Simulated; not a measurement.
# The potential step between two gates: In2Te2 bilayer, AB

Two oppositely charged gates put a neutral stack in a displacement field D. The voltage between them is D/ε₀ times an electrical distance, shorter than the real one because the stack screens.

Set-up. Plane waves with PAW datasets (the program's set soft_2), PBE-D3(BJ); isolated slab, charged sheets 5 Å from the outer atoms behind model barriers, atoms held. Voltages count from the uncharged case.

```tsv
run	D/ε₀ (V/nm)	step in an electron's potential, upper less lower gate (eV)
run 1	−1.810	−1.556
run 2	0.000	0.000
run 3	0.905	0.778
run 4	1.810	1.556
run 5	2.714	2.333
run 6	3.619	?
```

Q: Estimate the withheld value from the rows shown.

A least-squares line through the 5 rows shown has slope 0.8596 and intercept 0.0000; no row lies more than 0.001 eV off it. The size of the slope, 0.860 nm, is the electrical distance; the sheets are 2.431 nm apart, and screening reaches beyond the outer atoms. At 3.619 it gives 0.8596 × 3.619 + 0.0000 = 3.111 eV, beyond the rows fitted. Rounding and scatter of the rows alone allow about ±0.001 eV there.

The run itself gives 3.110 eV: a miss of −0.001 eV, or 0.0 % of the value. Screening stays linear to within 1 % over this range.

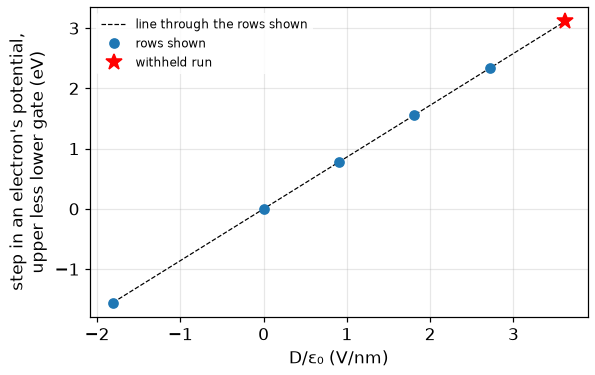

The fit and the withheld run.

**Limits.** The gates are model sheets, not atoms. Spin-orbit coupling is left out, which changes the bands of elements this heavy.

Measured cost of this study's runs, whether or not they are used above (PBE-D3(BJ), InTe, 8 atoms, cutoff 420 eV), all on 4 threads of Arm Neoverse V1, shared host:

| run | k-mesh | runs | wall time |
| --- | --- | --- | --- |
| cell relaxation | 12×12×1 | 1 | 5.4 min |
| SCF, bands and DOS | 18×18×1 | 3 | 3.7 to 4.2 min each |
| SCF and bands | 18×18×1 | 3 | 3.8 to 4 min each |

[Logs are printed without paths, hosts, clocks, repeated set-up lines and the standing remarks that a program may print on its own settings, such as how far it seeks lower states.]
